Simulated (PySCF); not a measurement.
**C3H12O3Si2: density, localisation and related maps**

```xyz
20

C     2.6410   -0.5642   -0.0805
C     1.6461   -0.6249   -1.2316
O     0.3212   -0.6569   -0.7934
Si   -0.6079    0.5239   -0.1626
O    -2.0513   -0.1759    0.1075
C    -2.7967   -0.9707   -0.7693
Si    0.0091    1.2139    1.9227
O    -1.1515    2.0918    2.6513
H     2.4653   -1.3897    0.6039
H     2.5282    0.3680    0.4670
H     3.6543   -0.6332   -0.4670
H     1.7947    0.2348   -1.8962
H     1.8029   -1.5417   -1.8117
H    -0.7433    1.5455   -1.2258
H    -2.1560   -1.6990   -1.2676
H    -3.2813   -0.3492   -1.5259
H    -3.5590   -1.4923   -0.1890
H     1.1020    2.1924    1.8947
H     0.4338    0.1441    2.8459
H    -2.0567    1.7940    2.6581
```

Geometry: GFN2-xTB.

All numbers below come from PBE0/6-31G*, SCF density, gas phase, non-relativistic in PySCF 2.14.0.

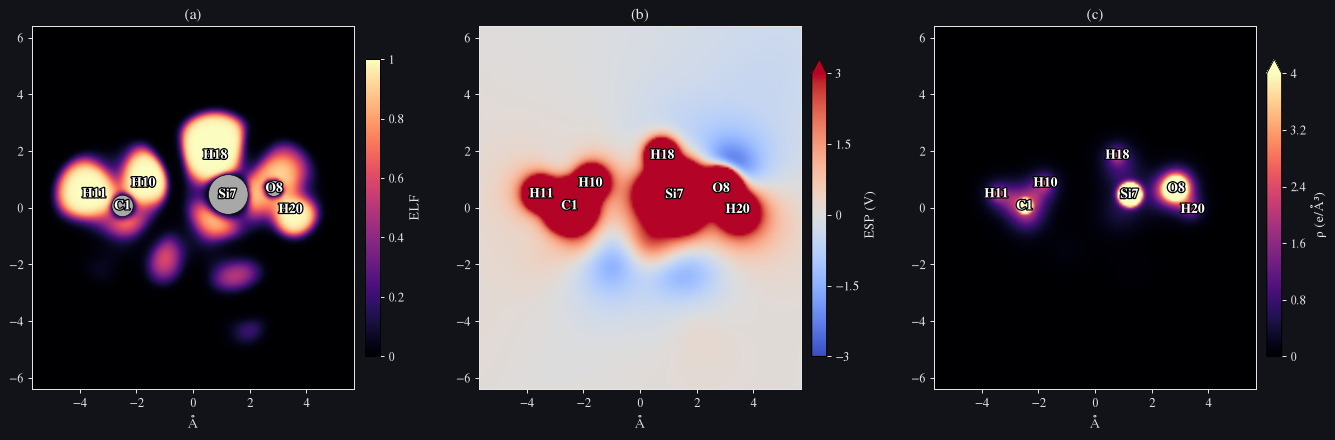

Figure 1. (a) electron localisation function; (b) electrostatic potential; (c) total electron density on the plane of atoms H10, C1 and H11. Grey discs cover the atomic cores in the ELF map.

What do the fields say about this system?

- Atoms in the plane: C, Si, O and H.
- Si–O (1.63 Å): ρ is about 1.2 e/Å³ halfway; the ELF peaks at about 0.85 between the atoms; a short, strongly polar bond.
- O–H (0.95 Å): the density is about 3.7 e/Å³ at the midpoint; the ELF climbs to about 1 towards the hydrogen, as it does in any bond to H (an ordinary covalent bond to hydrogen).
- C–H (1.09 Å): ρ is about 1.9 e/Å³ halfway; the ELF climbs to about 1 towards the hydrogen: an ordinary covalent bond to hydrogen.
- Si–H (1.47 Å): ρ is about 0.81 e/Å³ halfway; the ELF climbs to about 1 towards the hydrogen.
- The ELF also peaks beside O8, away from the bonds: lone-pair regions.
- In this plane, outside the dense part of the molecule, the potential is most negative (−2.2 V) near O8.

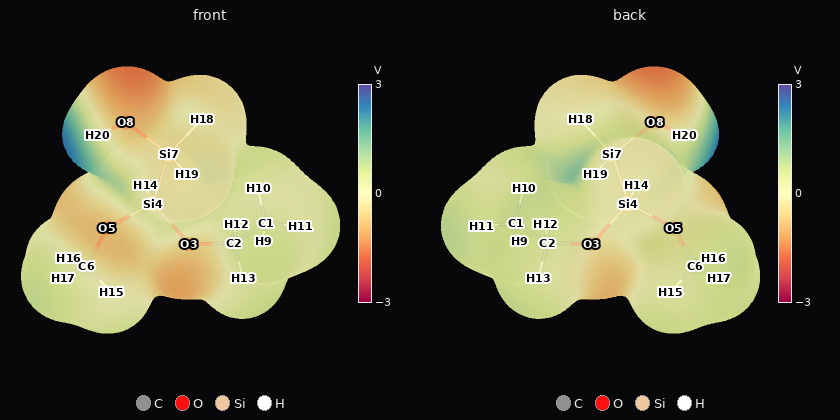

Figure 2. The electrostatic potential painted on the density surface at 0.002 e/bohr³, seen from the front and from behind; the colour scale runs from red (negative) to blue (positive).

Where is the surface potential most negative and most positive?

The most negative region (about −1.6 V) lies over O8, the most positive (about +2.4 V) over H20. O8 is a likely acceptor of a hydrogen bond.

What dipole moment does the calculation give?

Its dipole moment is 2.18 D.

Time and hardware: the PBE0/6-31G* NMR shielding run behind this (20 atoms in its input) took 34 s of wall time on one thread of Arm Neoverse V1, with a peak memory of 0.78 GiB. The host was shared with other jobs.
